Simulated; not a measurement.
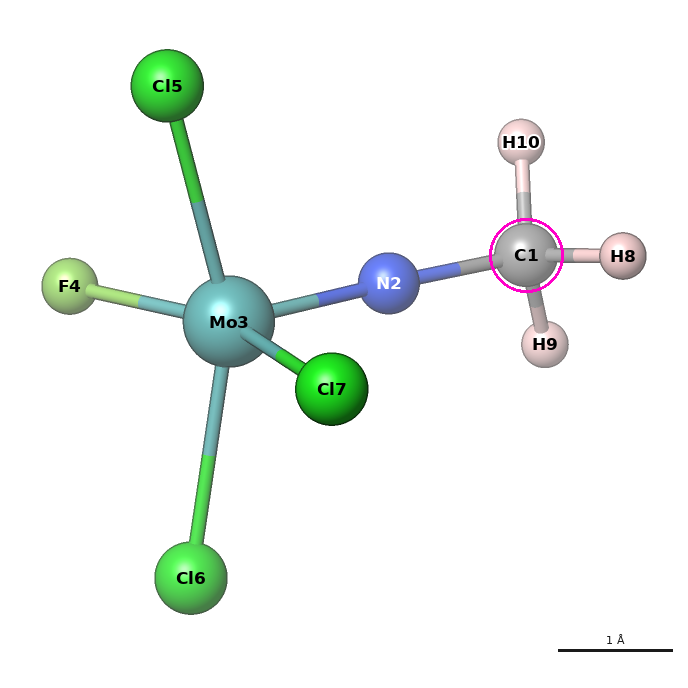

Orthographic view. Depth is shown by fading: the farther an atom, the more it takes the colour of the background. The species is neutral and a spin singlet. The computed structure is the end point of a PBE-D4/def2-SVP optimisation. No frequency run is at hand to confirm it as a minimum.

Which atoms are bonded to the circled atom?

The circled atom is C1; it is bonded to N2, H8, H9, H10.

Of Mo3 and F4, which is nearer the viewer?

Mo3; the bond to F4 points away from the viewer, so it looks shorter than its 1.88 Å.

What is the shortest path along bonds from the circled atom to Cl6?

C1–N2–Mo3–Cl6, 3 bonds; through space the two are 4.25 Å apart.

Which atom is nearest the viewer?

Cl7, 2.7 Å in front of the mean position.

Time and hardware: the run behind this (10 atoms in its input) took 93 s of wall time on 2 threads of AMD EPYC 7R13. The host was shared, so the time is rough. The program was a development build.
